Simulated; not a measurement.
Nudged elastic band, with input and output: CH₆FGeNS

System: CH₆FGeNS.
Method: RKS PBE/def2-SVP.

One setting was made poor on purpose. It belongs to a series of runs on one base structure; here: band between the two ends. Figures and captions count atoms from 1; the log counts them from 0 in places.

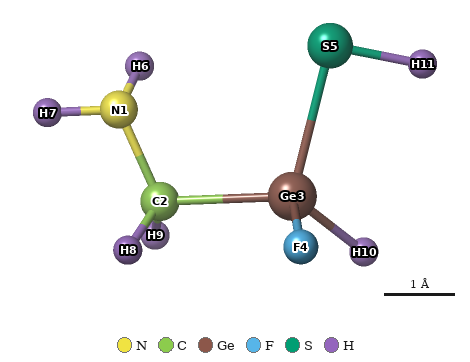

The starting structure (ball-and-stick view, seen at a tilt; atoms are numbered from 1 in the order of the input). Sticks mark near contacts.

### Input file
```yaml
crystal:
  periodic: [false, false, false]
  atoms:
    - { symbol: "N", position_ang: [-0.125412, 1.273303, 1.092] }
    - { symbol: C, position_ang: [-0.945387, 0.543506, 0.138355] }
    - { symbol: Ge, position_ang: [0.084584, -0.989368, -0.570352] }
    - { symbol: F, position_ang: [-0.521708, -2.448172, 0.231178] }
    - { symbol: S, position_ang: [2.215537, -0.636451, 0.003984] }
    - { symbol: H, position_ang: [0.585138, 1.838148, 0.611853] }
    - { symbol: H, position_ang: [-0.691794, 1.918861, 1.655203] }
    - { symbol: H, position_ang: [-1.805602, 0.076736, 0.662741] }
    - { symbol: H, position_ang: [-1.366929, 1.121653, -0.723677] }
    - { symbol: H, position_ang: [-0.043124, -1.314387, -2.086307] }
    - { symbol: H, position_ang: [2.680197, -1.44083, -0.994477] }
basis:
  gaussian: { orbitals: def2-SVP }
hamiltonian:
  xc: pbe
neb:
  order_check: false
  images: 7
  f_tol: 0.5
  max_iterations: 60
  initial_path: idpp
  final_atoms:
    - { symbol: "N", position_ang: [-0.5641296, 1.32650134, 1.17759517] }
    - { symbol: C, position_ang: [-0.92030186, 0.78877948, -0.12449831] }
    - { symbol: Ge, position_ang: [0.07549384, -0.88283392, -0.55296696] }
    - { symbol: F, position_ang: [-0.00682992, -1.76723868, 0.98809803] }
    - { symbol: S, position_ang: [2.21747988, -0.2965447, -0.88551503] }
    - { symbol: H, position_ang: [0.42716633, 1.59890372, 1.19877484] }
    - { symbol: H, position_ang: [-0.66804141, 0.59899826, 1.89755283] }
    - { symbol: H, position_ang: [-2.00405522, 0.54778886, -0.15710331] }
    - { symbol: H, position_ang: [-0.73825458, 1.53847204, -0.92194977] }
    - { symbol: H, position_ang: [-0.40351134, -1.92589026, -1.60730024] }
    - { symbol: H, position_ang: [2.65048387, -1.58393713, -0.99218624] }
```

Run on 2 threads of Intel Xeon @ 2.50GHz (Skylake/Cascade Lake), 16 GiB of memory available, shared host.

Command:
```bash
dft run input.yaml --threads 2 --pin off --max-ram 3072MiB --backend cpu --events-out ev --progress --plain --runs-dir out
```

### What the program printed
```
Engine: dft, x86_64-unknown-linux-gnu
Functional definition: PBE
  parameter kappa = 0.804
  parameter beta = 0.06672455060314922
  exchange = pbe_x(kappa = kappa, mu = beta*pi^2/3)
  correlation = pbe_c(beta = beta)
1382 factors; their error is unknown
mean field evaluation 1: about -72653.0339 eV, gradient 7.0e1 eV
mean field evaluation 2: about -72586.1130 eV, gradient 1.6e2 eV
mean field evaluation 4: about -72662.8500 eV, gradient 1.1e1 eV
mean field evaluation 8: about -72663.1141 eV, gradient 9.6e-2 eV
mean field evaluation 16: about -72663.0248 eV, gradient 2.1e-4 eV
mean field -72663.02476272 eV, -2670.3169072628 hartree, gradient 2.6e-5 eV, S^2 0.000000; 0 other end points of the search recorded, 0 dependent functions left out
the calculation of the forces begins
reference -72663.02479921 eV, -2670.3169086037 hartree; 38, 38 occupied and 84, 84 virtual orbitals, 1382 factors
1382 factors; their error is unknown
mean field evaluation 32: about -72663.1234 eV, gradient 2.5e-3 eV
mean field -72663.12344817 eV, -2670.3205338862 hartree, gradient 1.4e-5 eV, S^2 0.000000; 0 other end points of the search recorded, 0 dependent functions left out
[... from here on the field's lines of each further geometry are left out, up to the last ...]
NEB iter   1: max|band force component| = 9.682e-1 eV/Å  barrier→ = 0.1974 eV  barrier← = 0.2961 eV  Δτ_max = 0.1452 Å  (267 SCF iters)
the calculation of the forces begins
reference -72663.11493226 eV, -2670.3202209321 hartree; 38, 38 occupied and 84, 84 virtual orbitals, 1382 factors
1382 factors; their error is unknown
mean field evaluation 352: about -72662.7165 eV, gradient 1.1e1 eV
mean field -72662.89360457 eV, -2670.3120872896 hartree, gradient 2.5e-5 eV, S^2 0.000000; 1 other end points of the search recorded, 0 dependent functions left out
the calculation of the forces begins
reference -72662.89364014 eV, -2670.3120885968 hartree; 38, 38 occupied and 84, 84 virtual orbitals, 1382 factors
NEB iter   2: max|band force component| = 3.286e-1 eV/Å  barrier→ = 0.1312 eV  barrier← = 0.2298 eV  CI = image 4  Δτ_max = 0.0000 Å  (419 SCF iters)
```

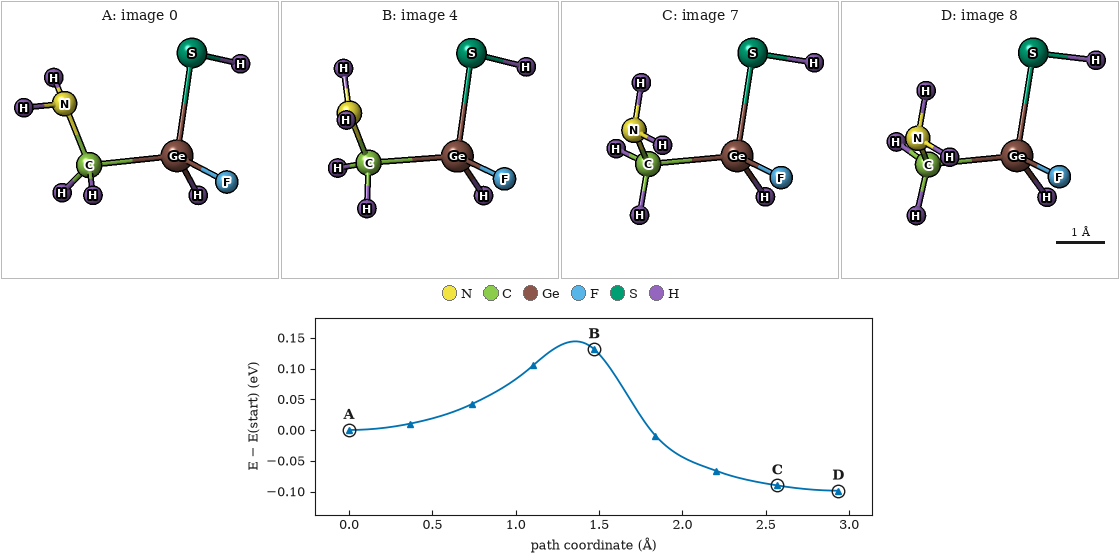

Images of the last band (counted from 0; ball-and-stick, seen at a tilt) above the energy along the path; the line is a cubic interpolation that uses the forces. The highest image is number 4, 0.131 eV above the start and 0.230 eV above the end (the climbing image); the end lies 0.099 eV below the start. The path is 2.93 Å long. The band converged in 2 iterations.

```
Total energy: -72662.89364014 eV, -2670.3120885968 hartree
Atom 0 at    -0.336276     1.284403     1.147554 Å, force    -0.217296     0.182412    -0.127251 eV/Å
Atom 1 at    -0.920859     0.643174     0.010699 Å, force    -0.213082     0.119889     0.160908 eV/Å
Atom 2 at     0.091626    -0.935405    -0.625379 Å, force     0.064783     0.051178     0.033789 eV/Å
Atom 3 at    -0.225161    -2.240531     0.531459 Å, force    -0.032436    -0.084943     0.012336 eV/Å
Atom 4 at     2.232218    -0.329667    -0.425429 Å, force     0.075866    -0.116030    -0.032138 eV/Å
Atom 5 at     0.529357     1.808365     1.074320 Å, force     0.086447    -0.056237    -0.070773 eV/Å
Atom 6 at    -0.703141     1.137654     2.081534 Å, force     0.067832    -0.182656    -0.005151 eV/Å
Atom 7 at    -1.913654     0.227933     0.276334 Å, force    -0.089197     0.113378     0.060797 eV/Å
Atom 8 at    -1.097468     1.335118    -0.846949 Å, force     0.049799    -0.039265    -0.007140 eV/Å
Atom 9 at    -0.174261    -1.583379    -2.022280 Å, force     0.014616    -0.002621     0.017006 eV/Å
Atom 10 at     2.583119    -1.404666    -1.181362 Å, force     0.192669     0.014896    -0.042383 eV/Å
Dipole moment:    -0.180363     0.363661    -0.124127 e Å
this run last wrote the band of iteration 2 to [file]
```

### The last band as extended XYZ (Å, eV, eV/Å)
```
11
Properties=species:S:1:pos:R:3:forces:R:3 image=0 energy=-72663.02476
N    -0.1254    1.2733    1.0920    0.0028  -0.0027   0.0001
C    -0.9454    0.5435    0.1384   -0.0035   0.0061   0.0020
Ge    0.0846   -0.9894   -0.5704    0.0040  -0.0011   0.0043
F    -0.5217   -2.4482    0.2312    0.0006   0.0025  -0.0018
S     2.2155   -0.6365    0.0040   -0.0014  -0.0007  -0.0010
H     0.5851    1.8381    0.6119   -0.0005  -0.0004  -0.0005
H    -0.6918    1.9189    1.6552    0.0002  -0.0012  -0.0009
H    -1.8056    0.0767    0.6627   -0.0003  -0.0002  -0.0008
H    -1.3669    1.1217   -0.7237   -0.0013  -0.0030  -0.0016
H    -0.0431   -1.3144   -2.0863   -0.0009   0.0011  -0.0003
H     2.6802   -1.4408   -0.9945    0.0003  -0.0003   0.0006
11
Properties=species:S:1:pos:R:3:forces:R:3 image=1 energy=-72663.01432
N    -0.1527    1.2229    1.1411    0.0775  -0.1242   0.0244
C    -0.9230    0.5629    0.1026   -0.1255   0.0424   0.0045
Ge    0.0916   -0.9868   -0.5862   -0.0092   0.0866   0.0811
F    -0.4504   -2.4067    0.3231   -0.0122  -0.0195  -0.0224
S     2.2287   -0.5641   -0.1026    0.0128  -0.0730  -0.0447
H     0.5664    1.8409    0.7515   -0.0068   0.0237  -0.0311
H    -0.7401    1.7777    1.7715   -0.0288   0.0370  -0.0287
H    -1.8334    0.1067    0.5435   -0.0242   0.0213   0.0270
H    -1.2658    1.1951   -0.7555    0.0001  -0.0112  -0.0183
H    -0.0888   -1.3947   -2.0779    0.0105   0.0053   0.0147
H     2.6331   -1.4107   -1.0908    0.1057   0.0117  -0.0064
11
Properties=species:S:1:pos:R:3:forces:R:3 image=2 energy=-72662.98268
N    -0.1854    1.1859    1.1711    0.1882  -0.2689   0.0854
C    -0.9055    0.5871    0.0694   -0.2428   0.0869  -0.0243
Ge    0.0956   -0.9781   -0.6038    0.0140   0.1280   0.1434
F    -0.3717   -2.3526    0.4111   -0.0293  -0.0359  -0.0455
S     2.2379   -0.4903   -0.2214    0.0272  -0.1201  -0.0600
H     0.5374    1.8484    0.8833   -0.0199   0.0730  -0.0707
H    -0.7795    1.6076    1.8870   -0.0773   0.0869  -0.0471
H    -1.8565    0.1480    0.4334   -0.0474   0.0420   0.0541
H    -1.1758    1.2646   -0.7789    0.0035  -0.0257  -0.0345
H    -0.1288   -1.4759   -2.0639    0.0102   0.0142   0.0267
H     2.5979   -1.4016   -1.1668    0.1736   0.0195  -0.0274
11
Properties=species:S:1:pos:R:3:forces:R:3 image=3 energy=-72662.91974
N    -0.2294    1.1817    1.1727    0.2440  -0.3462   0.0976
C    -0.9008    0.6146    0.0361   -0.3146   0.1600  -0.0089
Ge    0.0929   -0.9624   -0.6239    0.0785   0.1244   0.1568
F    -0.2868   -2.2888    0.4879   -0.0536  -0.0637  -0.0536
S     2.2352   -0.4073   -0.3416    0.0427  -0.1416  -0.0582
H     0.5106    1.8575    0.9986   -0.0373   0.1172  -0.1088
H    -0.7806    1.3914    2.0010   -0.1145   0.0860  -0.0399
H    -1.8811    0.1951    0.3386   -0.0690   0.0753   0.0731
H    -1.1110    1.3206   -0.8047    0.0114  -0.0404  -0.0348
H    -0.1618   -1.5513   -2.0468    0.0067   0.0081   0.0278
H     2.5782   -1.4081   -1.1974    0.2057   0.0211  -0.0511
11
Properties=species:S:1:pos:R:3:forces:R:3 image=4 energy=-72662.89361
N    -0.3363    1.2844    1.1476   -0.2173   0.1824  -0.1273
C    -0.9209    0.6432    0.0107   -0.2131   0.1199   0.1609
Ge    0.0916   -0.9354   -0.6254    0.0648   0.0512   0.0338
F    -0.2252   -2.2405    0.5315   -0.0324  -0.0849   0.0123
S     2.2322   -0.3297   -0.4254    0.0759  -0.1160  -0.0321
H     0.5294    1.8084    1.0743    0.0864  -0.0562  -0.0708
H    -0.7031    1.1377    2.0815    0.0678  -0.1827  -0.0052
H    -1.9137    0.2279    0.2763   -0.0892   0.1134   0.0608
H    -1.0975    1.3351   -0.8469    0.0498  -0.0393  -0.0071
H    -0.1743   -1.5834   -2.0223    0.0146  -0.0026   0.0170
H     2.5831   -1.4047   -1.1814    0.1927   0.0149  -0.0424
11
Properties=species:S:1:pos:R:3:forces:R:3 image=5 energy=-72663.03379
N    -0.4397    1.3443    1.1720   -0.4022   0.4162  -0.0983
C    -0.9388    0.6744    0.0025   -0.2334  -0.0299   0.0436
Ge    0.0962   -0.8997   -0.6160    0.0218   0.0513  -0.0361
F    -0.1598   -2.1766    0.5870   -0.0017  -0.0560   0.0497
S     2.2344   -0.2532   -0.5214    0.0775  -0.0943  -0.0159
H     0.5052    1.7194    1.1150    0.2150  -0.1062  -0.0223
H    -0.6188    0.8842    2.0620    0.1679  -0.2570   0.0419
H    -1.9510    0.2693    0.2073   -0.0890   0.1071   0.0250
H    -1.0580    1.3790   -0.8518    0.0703  -0.0453   0.0195
H    -0.2060   -1.5999   -1.9790    0.0079   0.0059   0.0204
H     2.6018   -1.3982   -1.1571    0.1659   0.0082  -0.0274
11
Properties=species:S:1:pos:R:3:forces:R:3 image=6 energy=-72663.09131
N    -0.4965    1.3023    1.2270   -0.2324   0.2338  -0.0308
C    -0.9497    0.7004   -0.0075   -0.1769  -0.0067   0.0468
Ge    0.0985   -0.8673   -0.6226   -0.0299   0.0726  -0.0566
F    -0.0768   -2.0827    0.6572    0.0129  -0.0246   0.0443
S     2.2293   -0.1834   -0.6594    0.0532  -0.0833  -0.0137
H     0.4676    1.6420    1.1819    0.1282  -0.0665  -0.0022
H    -0.5895    0.6757    2.0301    0.1103  -0.1434   0.0160
H    -1.9871    0.3260    0.1189   -0.0579   0.0749   0.0026
H    -0.9894    1.4565   -0.8221    0.0492  -0.0550   0.0031
H    -0.2646   -1.6382   -1.9292    0.0131  -0.0105   0.0096
H     2.6236   -1.3882   -1.1538    0.1303   0.0087  -0.0189
11
Properties=species:S:1:pos:R:3:forces:R:3 image=7 energy=-72663.11490
N    -0.5385    1.2336    1.2842   -0.0893   0.0820  -0.0056
C    -0.9544    0.7277   -0.0113   -0.0930   0.0048   0.0422
Ge    0.0970   -0.8376   -0.6365   -0.0414   0.0643  -0.0435
F     0.0098   -1.9766    0.7227    0.0117  -0.0074   0.0265
S     2.2163   -0.1301   -0.8135    0.0279  -0.0607  -0.0127
H     0.4362    1.5551    1.2687    0.0499  -0.0292   0.0014
H    -0.5990    0.5010    2.0008    0.0436  -0.0543   0.0027
H    -2.0126    0.3941    0.0362   -0.0264   0.0419  -0.0011
H    -0.9124    1.5324   -0.7757    0.0251  -0.0382  -0.0057
H    -0.3242   -1.6889   -1.8727    0.0133  -0.0145   0.0051
H     2.6474   -1.3677   -1.1824    0.0785   0.0113  -0.0093
11
Properties=species:S:1:pos:R:3:forces:R:3 image=8 energy=-72663.12345
N    -0.5771    1.0464    1.4284   -0.0030  -0.0012   0.0004
C    -0.9536    0.7569    0.0551   -0.0060   0.0014  -0.0045
Ge    0.0914   -0.7544   -0.7153   -0.0006   0.0006  -0.0010
F     0.0919   -1.9242    0.6246    0.0000  -0.0004   0.0004
S     2.1977   -0.0215   -0.9775    0.0040  -0.0077  -0.0027
H     0.4033    1.3525    1.4790    0.0042   0.0018   0.0017
H    -0.6301    0.1890    1.9945    0.0008  -0.0014   0.0012
H    -2.0278    0.4797    0.0017    0.0004   0.0028   0.0012
H    -0.8257    1.6545   -0.5844    0.0011  -0.0028   0.0008
H    -0.3806   -1.5925   -1.9416    0.0013  -0.0007   0.0008
H     2.6761   -1.2434   -1.3440   -0.0023   0.0076   0.0018
```

### Results in brief

```json
{"quantity": "outcome", "value": "converged"}
{"quantity": "highest image above the start", "value": "0.131 eV"}
{"quantity": "highest image above the end", "value": "0.230 eV"}
{"quantity": "wall time", "value": "54 s (CPU time 1.7 min)"}
{"quantity": "peak memory", "value": "0.19 GiB"}
```

### Remarks

A deliberately poor setting: loose force. Whether the highest image is a saddle point, and of what order, was not checked.
